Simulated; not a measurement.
**Si$_{2}$H$_{6}$: molecular dynamics (part 2 of 2)**

The same run, continued: Si$_{2}$H$_{6}$; RKS PBE-D4/def2-SVP. It belongs to a series of runs on one base structure; here: dynamics from the start.

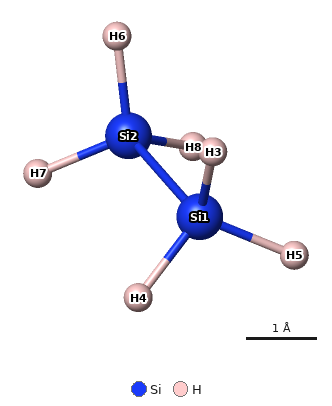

**Figure 1.** The geometry at step 139 of the log (ball-and-stick view, seen at an oblique angle; atoms are numbered from 1 in the order of the input).

The program's output, continued
```
md step   116: t =    58.00 fs  T =   117.6 K (target 68.0 K)  F+E_penalty+E_count = -15838.84317605 eV  E_kin = 0.091238 eV  conserved = -15838.81702559 eV  (11 SCF iters)
md step   117: t =    58.50 fs  T =   110.7 K (target 66.3 K)  F+E_penalty+E_count = -15838.84020021 eV  E_kin = 0.085847 eV  conserved = -15838.81703181 eV  (11 SCF iters)
md step   118: t =    59.00 fs  T =   109.5 K (target 64.6 K)  F+E_penalty+E_count = -15838.84167316 eV  E_kin = 0.084921 eV  conserved = -15838.81709647 eV  (11 SCF iters)
md step   119: t =    59.50 fs  T =   112.6 K (target 63.0 K)  F+E_penalty+E_count = -15838.84655885 eV  E_kin = 0.087334 eV  conserved = -15838.81720508 eV  (18 SCF iters)
md step   120: t =    60.00 fs  T =   117.8 K (target 61.3 K)  F+E_penalty+E_count = -15838.85316718 eV  E_kin = 0.091348 eV  conserved = -15838.81733344 eV  (18 SCF iters)
md step   121: t =    60.50 fs  T =   122.5 K (target 59.6 K)  F+E_penalty+E_count = -15838.85953827 eV  E_kin = 0.095001 eV  conserved = -15838.81745516 eV  (18 SCF iters)
md step   122: t =    61.00 fs  T =   124.5 K (target 57.9 K)  F+E_penalty+E_count = -15838.86385839 eV  E_kin = 0.096527 eV  conserved = -15838.81754726 eV  (18 SCF iters)
md step   123: t =    61.50 fs  T =   122.1 K (target 56.2 K)  F+E_penalty+E_count = -15838.86481290 eV  E_kin = 0.094699 eV  conserved = -15838.81759448 eV  (18 SCF iters)
md step   124: t =    62.00 fs  T =   114.8 K (target 54.6 K)  F+E_penalty+E_count = -15838.86180988 eV  E_kin = 0.089038 eV  conserved = -15838.81759256 eV  (18 SCF iters)
md step   125: t =    62.50 fs  T =   103.0 K (target 52.9 K)  F+E_penalty+E_count = -15838.85504281 eV  E_kin = 0.079856 eV  conserved = -15838.81754653 eV  (18 SCF iters)
md step   126: t =    63.00 fs  T =    87.9 K (target 51.2 K)  F+E_penalty+E_count = -15838.84540302 eV  E_kin = 0.068147 eV  conserved = -15838.81746529 eV  (18 SCF iters)
md step   127: t =    63.50 fs  T =    71.4 K (target 49.5 K)  F+E_penalty+E_count = -15838.83428964 eV  E_kin = 0.055363 eV  conserved = -15838.81736608 eV  (18 SCF iters)
md step   128: t =    64.00 fs  T =    55.6 K (target 47.8 K)  F+E_penalty+E_count = -15838.82334128 eV  E_kin = 0.043141 eV  conserved = -15838.81726567 eV  (18 SCF iters)
md step   129: t =    64.50 fs  T =    42.6 K (target 46.2 K)  F+E_penalty+E_count = -15838.81416298 eV  E_kin = 0.033028 eV  conserved = -15838.81718115 eV  (11 SCF iters)
md step   130: t =    65.00 fs  T =    33.8 K (target 44.5 K)  F+E_penalty+E_count = -15838.80807816 eV  E_kin = 0.026247 eV  conserved = -15838.81712506 eV  (12 SCF iters)
md step   131: t =    65.50 fs  T =    30.4 K (target 42.8 K)  F+E_penalty+E_count = -15838.80594867 eV  E_kin = 0.023546 eV  conserved = -15838.81710297 eV  (11 SCF iters)
md step   132: t =    66.00 fs  T =    32.4 K (target 41.1 K)  F+E_penalty+E_count = -15838.80808507 eV  E_kin = 0.025127 eV  conserved = -15838.81711645 eV  (11 SCF iters)
md step   133: t =    66.50 fs  T =    39.5 K (target 39.4 K)  F+E_penalty+E_count = -15838.81424007 eV  E_kin = 0.030654 eV  conserved = -15838.81716129 eV  (11 SCF iters)
md step   134: t =    67.00 fs  T =    50.7 K (target 37.7 K)  F+E_penalty+E_count = -15838.82368153 eV  E_kin = 0.039332 eV  conserved = -15838.81722978 eV  (11 SCF iters)
md step   135: t =    67.50 fs  T =    64.5 K (target 36.1 K)  F+E_penalty+E_count = -15838.83531811 eV  E_kin = 0.050022 eV  conserved = -15838.81731183 eV  (18 SCF iters)
md step   136: t =    68.00 fs  T =    79.2 K (target 34.4 K)  F+E_penalty+E_count = -15838.84785707 eV  E_kin = 0.061394 eV  conserved = -15838.81739839 eV  (18 SCF iters)
md step   137: t =    68.50 fs  T =    92.9 K (target 32.7 K)  F+E_penalty+E_count = -15838.85996567 eV  E_kin = 0.072080 eV  conserved = -15838.81747911 eV  (18 SCF iters)
md step   138: t =    69.00 fs  T =   104.2 K (target 31.0 K)  F+E_penalty+E_count = -15838.87043276 eV  E_kin = 0.080843 eV  conserved = -15838.81754542 eV  (18 SCF iters)
md step   139: t =    69.50 fs  T =   111.8 K (target 29.3 K)  F+E_penalty+E_count = -15838.87831129 eV  E_kin = 0.086724 eV  conserved = -15838.81758929 eV  (18 SCF iters)
md step   140: t =    70.00 fs  T =   115.0 K (target 27.7 K)  F+E_penalty+E_count = -15838.88303924 eV  E_kin = 0.089177 eV  conserved = -15838.81760524 eV  (18 SCF iters)
md step   141: t =    70.50 fs  T =   113.7 K (target 26.0 K)  F+E_penalty+E_count = -15838.88452159 eV  E_kin = 0.088162 eV  conserved = -15838.81759107 eV  (18 SCF iters)
md step   142: t =    71.00 fs  T =   108.5 K (target 24.3 K)  F+E_penalty+E_count = -15838.88315805 eV  E_kin = 0.084162 eV  conserved = -15838.81754868 eV  (18 SCF iters)
md step   143: t =    71.50 fs  T =   100.7 K (target 22.6 K)  F+E_penalty+E_count = -15838.87979786 eV  E_kin = 0.078128 eV  conserved = -15838.81748381 eV  (18 SCF iters)
md step   144: t =    72.00 fs  T =    92.0 K (target 20.9 K)  F+E_penalty+E_count = -15838.87561644 eV  E_kin = 0.071317 eV  conserved = -15838.81740777 eV  (18 SCF iters)
md step   145: t =    72.50 fs  T =    83.9 K (target 19.2 K)  F+E_penalty+E_count = -15838.87191724 eV  E_kin = 0.065075 eV  conserved = -15838.81733591 eV  (18 SCF iters)
md step   146: t =    73.00 fs  T =    78.1 K (target 17.6 K)  F+E_penalty+E_count = -15838.86988902 eV  E_kin = 0.060574 eV  conserved = -15838.81728297 eV  (11 SCF iters)
md step   147: t =    73.50 fs  T =    75.5 K (target 15.9 K)  F+E_penalty+E_count = -15838.87037308 eV  E_kin = 0.058581 eV  conserved = -15838.81726159 eV  (11 SCF iters)
md step   148: t =    74.00 fs  T =    76.5 K (target 14.2 K)  F+E_penalty+E_count = -15838.87368755 eV  E_kin = 0.059299 eV  conserved = -15838.81727672 eV  (11 SCF iters)
md step   149: t =    74.50 fs  T =    80.4 K (target 12.5 K)  F+E_penalty+E_count = -15838.87956301 eV  E_kin = 0.062317 eV  conserved = -15838.81732687 eV  (11 SCF iters)
these checks for a lower state are left out or cut short: stability, starts, cluster_reference, orbital_swaps, neighbouring_geometries, increment
740 factors; their error is unknown
mean field -15838.75875464 eV, -582.0636483368 hartree, gradient 2.3e-6 eV, S^2 0.000000; 0 other end points of the search recorded, 0 dependent functions left out
the calculation of the forces begins
reference -15838.75878827 eV, -582.0636495728 hartree; 17, 17 occupied and 49, 49 virtual orbitals, 740 factors
md step   150: t =    75.00 fs  T =    86.0 K (target 10.8 K)  F+E_penalty+E_count = -15838.88719860 eV  E_kin = 0.066684 eV  conserved = -15838.81740193 eV  (11 SCF iters)
```

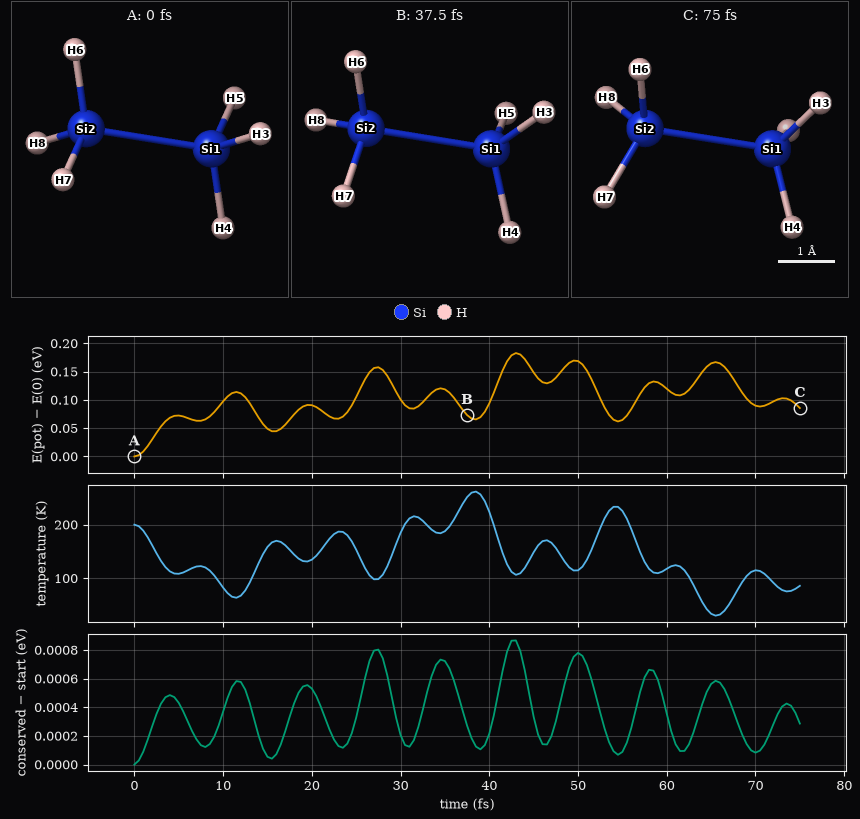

**Figure 2.** Frames of the molecular dynamics (ball-and-stick, seen at a tilt) above the curves, on which the letters mark them. The trajectory kept here has 151 frames over 75 fs. The temperature starts at 200 K, ranges from 30 to 262 K and averages 133 K over the second half. The potential energy ends 0.086 eV above its first value. The conserved quantity stays within 0.00087 eV. After an unweighted best fit of the last frame on the first, the root-mean-square displacement is 0.63 Å.

```
Total energy: -15838.88723224 eV, -582.0683698013 hartree
Atom 0 at    -0.350830     0.504947    -1.025756 Å, force    -0.082276    -0.293534     0.655022 eV/Å
Atom 1 at     0.374856    -0.523584     1.008502 Å, force    -0.487030     0.334807     0.205379 eV/Å
Atom 2 at     0.627125     1.521211    -1.446168 Å, force     0.400673     0.445435    -0.149669 eV/Å
Atom 3 at    -0.442968    -0.504525    -2.093028 Å, force    -0.057498    -0.422757    -0.459425 eV/Å
Atom 4 at    -1.691760     1.156445    -0.881530 Å, force    -0.102753     0.042405     0.092865 eV/Å
Atom 5 at     1.638418     0.139058     1.482190 Å, force     0.068658    -0.025200    -0.015174 eV/Å
Atom 6 at     0.608327    -2.011499     0.907387 Å, force    -0.051715     0.101291    -0.059854 eV/Å
Atom 7 at    -0.696062    -0.243756     2.071711 Å, force     0.311941    -0.182447    -0.269144 eV/Å
Dipole moment:     0.006051    -0.011120    -0.020163 e Å
Checks for a lower state left out: stability, starts, cluster_reference, orbital_swaps, neighbouring_geometries, increment
```

Trajectory as extended XYZ (Å, eV, eV/Å), 12 of the 151 frames kept, from step=0 to step=150
```
8
Properties=species:S:1:pos:R:3:forces:R:3 step=0 time_fs=0.0 energy=-15838.97280 temperature=200.0
Si   -0.3430    0.4928   -1.0110    0.0027   0.0008  -0.0018
Si    0.3661   -0.5079    0.9967   -0.0033   0.0009   0.0014
H     0.8455    0.9597   -1.8088    0.0019  -0.0002  -0.0008
H    -1.1224   -0.4926   -1.8407   -0.0003  -0.0025   0.0019
H    -1.2231    1.6793   -0.7203   -0.0005   0.0004   0.0026
H     1.1530    0.4765    1.8203    0.0010   0.0025  -0.0003
H     1.2389   -1.7003    0.7084    0.0007  -0.0005  -0.0036
H    -0.8228   -0.9646    1.7996   -0.0022  -0.0014   0.0006
8
Properties=species:S:1:pos:R:3:forces:R:3 step=14 time_fs=7.0 energy=-15838.90966 temperature=122.0
Si   -0.3427    0.4933   -0.9958    0.1235  -0.2329  -0.6748
Si    0.3652   -0.5099    0.9813   -0.0515   0.3865   0.4907
H     0.8822    0.9467   -1.7844   -0.2858   0.0637   0.1878
H    -1.0220   -0.5548   -1.8773    0.0603   0.2509   0.2415
H    -1.3022    1.6294   -0.7492    0.0947  -0.0071  -0.0220
H     1.1450    0.4637    1.8328    0.1716  -0.0187  -0.1860
H     1.2131   -1.7131    0.6808   -0.0872  -0.0926   0.0901
H    -0.8287   -0.7724    1.8627   -0.0257  -0.3499  -0.1274
8
Properties=species:S:1:pos:R:3:forces:R:3 step=27 time_fs=13.5 energy=-15838.89108 temperature=109.7
Si   -0.3414    0.4912   -0.9890   -0.0945   0.0409   0.0682
Si    0.3638   -0.5066    0.9733   -0.3022   0.1432   0.7608
H     0.8477    0.9759   -1.7123    0.4343   0.3663  -0.2738
H    -0.9220   -0.5542   -1.8498   -0.3689  -0.4007  -0.3342
H    -1.3465    1.5834   -0.7829   -0.0050   0.0950   0.0493
H     1.2045    0.4458    1.7771    0.1848   0.0196  -0.0680
H     1.1533   -1.7581    0.6882   -0.1164  -0.0094   0.0704
H    -0.8486   -0.7273    1.8782    0.2680  -0.2547  -0.2728
8
Properties=species:S:1:pos:R:3:forces:R:3 step=41 time_fs=20.5 energy=-15838.88537 temperature=141.9
Si   -0.3398    0.4882   -0.9849    0.2420  -0.0840  -1.2615
Si    0.3599   -0.4995    0.9751    0.5430  -0.0022   0.2643
H     0.8945    1.1239   -1.6907   -0.6427  -0.3139   0.2812
H    -0.9155   -0.6348   -1.8926    0.2331   0.5935   0.3440
H    -1.3902    1.5579   -0.8034    0.0765  -0.0834   0.0564
H     1.3426    0.4203    1.6733   -0.1721  -0.1340   0.0357
H     1.0369   -1.8192    0.7227    0.0689   0.0297  -0.1088
H    -0.8139   -0.7942    1.8241   -0.3487  -0.0057   0.3886
8
Properties=species:S:1:pos:R:3:forces:R:3 step=55 time_fs=27.5 energy=-15838.81502 temperature=98.4
Si   -0.3359    0.4844   -0.9965   -0.5259   0.4147   0.6295
Si    0.3608   -0.4931    0.9837   -0.4642  -0.8261   0.3915
H     0.7682    1.2154   -1.6003    0.7759   0.3210  -0.4983
H    -0.8556   -0.5579   -1.8676   -0.2833  -0.6323  -0.6799
H    -1.4194    1.5038   -0.7942   -0.1140   0.0121   0.1216
H     1.4456    0.3453    1.5834   -0.0701   0.0727   0.3340
H     0.9283   -1.8693    0.7164    0.1454   0.1418  -0.1388
H    -0.8485   -0.8559    1.8784    0.5361   0.4960  -0.1597
8
Properties=species:S:1:pos:R:3:forces:R:3 step=68 time_fs=34.0 energy=-15838.85457 temperature=185.2
Si   -0.3371    0.4855   -1.0066    0.0153   0.2731  -0.7816
Si    0.3585   -0.4970    0.9975    0.8286  -0.2844  -0.4993
H     0.8025    1.3506   -1.6300   -0.5490  -0.5868   0.2510
H    -0.8424   -0.5977   -2.0066    0.3352   0.5732   0.4761
H    -1.4809    1.4390   -0.7408    0.0433  -0.0756  -0.0421
H     1.5047    0.2790    1.6092   -0.2197  -0.0210   0.0593
H     0.8749   -1.8712    0.6523    0.1089   0.0164  -0.0023
H    -0.7437   -0.7425    1.9288   -0.5625   0.1051   0.5388
8
Properties=species:S:1:pos:R:3:forces:R:3 step=82 time_fs=41.0 energy=-15838.84014 temperature=172.9
Si   -0.3401    0.4915   -1.0255   -0.4761   0.2145   0.9512
Si    0.3637   -0.5070    1.0091   -0.3861  -0.0547   0.2544
H     0.7099    1.3309   -1.6099    0.5391   0.4388  -0.2288
H    -0.7305   -0.4952   -2.0430   -0.1757  -0.5245  -0.3306
H    -1.5403    1.3417   -0.6961    0.0087   0.0697  -0.1315
H     1.5009    0.2087    1.6734    0.1406   0.1285  -0.0993
H     0.8560   -1.8673    0.5868   -0.0695  -0.1139   0.2826
H    -0.7404   -0.5489    2.1052    0.4190  -0.1584  -0.6980
8
Properties=species:S:1:pos:R:3:forces:R:3 step=95 time_fs=47.5 energy=-15838.83360 temperature=156.6
Si   -0.3474    0.5000   -1.0341    0.3525  -0.0582  -0.0138
Si    0.3667   -0.5169    1.0207    0.6251   0.2720  -0.6213
H     0.7352    1.4026   -1.6291   -0.3058  -0.1318   0.2499
H    -0.6576   -0.5192   -2.1269    0.0010   0.1185   0.3635
H    -1.5906    1.2763   -0.7077   -0.0372   0.1367  -0.1533
H     1.5313    0.1832    1.6863    0.0546   0.0117  -0.2919
H     0.8154   -1.9036    0.6320   -0.1313  -0.0667   0.2927
H    -0.6594   -0.4315    2.0799   -0.5589  -0.2822   0.1742
8
Properties=species:S:1:pos:R:3:forces:R:3 step=109 time_fs=54.5 energy=-15838.91089 temperature=233.2
Si   -0.3515    0.5081   -1.0404    0.0651  -0.2042   0.3388
Si    0.3763   -0.5232    1.0251   -0.3635   0.2335  -0.1751
H     0.6892    1.4598   -1.5760   -0.0481  -0.0020   0.0686
H    -0.5979   -0.5349   -2.1067   -0.0127   0.0424   0.1145
H    -1.6428    1.2557   -0.7836    0.1433  -0.0364  -0.0611
H     1.5882    0.1678    1.5909    0.0048   0.0239  -0.0432
H     0.7225   -1.9715    0.7948   -0.0355   0.0234   0.0234
H    -0.7386   -0.4199    2.0652    0.2467  -0.0806  -0.2658
8
Properties=species:S:1:pos:R:3:forces:R:3 step=123 time_fs=61.5 energy=-15838.86481 temperature=122.1
Si   -0.3538    0.5121   -1.0399    0.1787  -0.3375   0.5529
Si    0.3814   -0.5256    1.0245   -0.3675   0.0279  -0.4253
H     0.6440    1.5257   -1.5054    0.1606   0.0137  -0.0881
H    -0.5507   -0.5557   -2.0649    0.0170  -0.0834  -0.2312
H    -1.6544    1.2346   -0.8716   -0.1358   0.0158   0.1215
H     1.6389    0.1620    1.4850   -0.0882  -0.0093   0.1580
H     0.6274   -2.0157    0.9479    0.1178   0.1372  -0.2470
H    -0.7631   -0.4365    1.9985    0.1174   0.2356   0.1592
8
Properties=species:S:1:pos:R:3:forces:R:3 step=136 time_fs=68.0 energy=-15838.84786 temperature=79.2
Si   -0.3537    0.5107   -1.0325    0.2793  -0.2972  -0.2384
Si    0.3805   -0.5265    1.0184   -0.2619   0.2693  -0.3715
H     0.6616    1.5770   -1.4806   -0.2961  -0.4469   0.0944
H    -0.5101   -0.5893   -2.1014    0.1044   0.4859   0.2821
H    -1.6891    1.2138   -0.9005    0.1319  -0.1317   0.1068
H     1.6496    0.1555    1.4574   -0.0726  -0.0323   0.1311
H     0.5942   -2.0109    0.9799    0.1303  -0.0569  -0.2734
H    -0.7385   -0.3693    1.9979   -0.0153   0.2098   0.2689
8
Properties=species:S:1:pos:R:3:forces:R:3 step=150 time_fs=75.0 energy=-15838.88720 temperature=86.0
Si   -0.3508    0.5049   -1.0258   -0.0823  -0.2935   0.6550
Si    0.3749   -0.5236    1.0085   -0.4870   0.3348   0.2054
H     0.6271    1.5212   -1.4462    0.4007   0.4454  -0.1497
H    -0.4430   -0.5045   -2.0930   -0.0575  -0.4228  -0.4594
H    -1.6918    1.1564   -0.8815   -0.1028   0.0424   0.0929
H     1.6384    0.1391    1.4822    0.0687  -0.0252  -0.0152
H     0.6083   -2.0115    0.9074   -0.0517   0.1013  -0.0599
H    -0.6961   -0.2438    2.0717    0.3119  -0.1824  -0.2691
```

The run was set up as follows.

Input
```yaml
crystal:
  periodic: [false, false, false]
  atoms:
    - { symbol: Si, position_ang: [-0.342963, 0.492794, -1.010998] }
    - { symbol: Si, position_ang: [0.366058, -0.507884, 0.996689] }
    - { symbol: H, position_ang: [0.845451, 0.95968, -1.808793] }
    - { symbol: H, position_ang: [-1.122386, -0.492561, -1.840711] }
    - { symbol: H, position_ang: [-1.22307, 1.679285, -0.720293] }
    - { symbol: H, position_ang: [1.15299, 0.476541, 1.820323] }
    - { symbol: H, position_ang: [1.238859, -1.700275, 0.70841] }
    - { symbol: H, position_ang: [-0.822838, -0.96458, 1.799573] }
basis:
  gaussian: { orbitals: def2-SVP }
hamiltonian:
  xc: pbe
  dispersion: d4
md:
  timestep: 0.5
  n_steps: 150
  ensemble: nvt_nose_hoover
  temperature: 200.0
  initial_velocities: maxwell_boltzmann
  seed: 588092
  nose_hoover: { tau: 20.0, chain_length: 5 }
  temperature_schedule:
    - { n_steps: 37, end_temperature: 200.0 }
    - { n_steps: 113, end_temperature: 10.0 }
scf:
  lower_state_search: "off"
```

Command:
```bash
dft run input.yaml --threads 1 --pin off --max-ram 2048MiB --backend cpu --events-out ev --progress --plain --runs-dir out
```

Results in brief

| quantity | value |
| --- | --- |
| outcome | finished |
| mean temperature over the second half | 133 K |
| trajectory | 150 steps, 75 fs |
| ensemble | nvt_nose_hoover |
| temperature in the input | 200.0 K |
| time step | 0.5 fs |
| potential energy (last step) | −15838.8872 eV |
| mean-field energy (last step) | −15838.7588 eV |
| largest force (length of the vector) (last step) | 0.722 eV/Å |
| hardware | 1 thread of AMD EPYC (Zen 3), 12 GiB of memory available, shared host |
| wall time | 2 min |
| peak memory | 0.1 GiB |

Remarks

So short a trajectory is not equilibrated. The thermostat's set value was ramped during the run, so the run isn't at equilibrium.
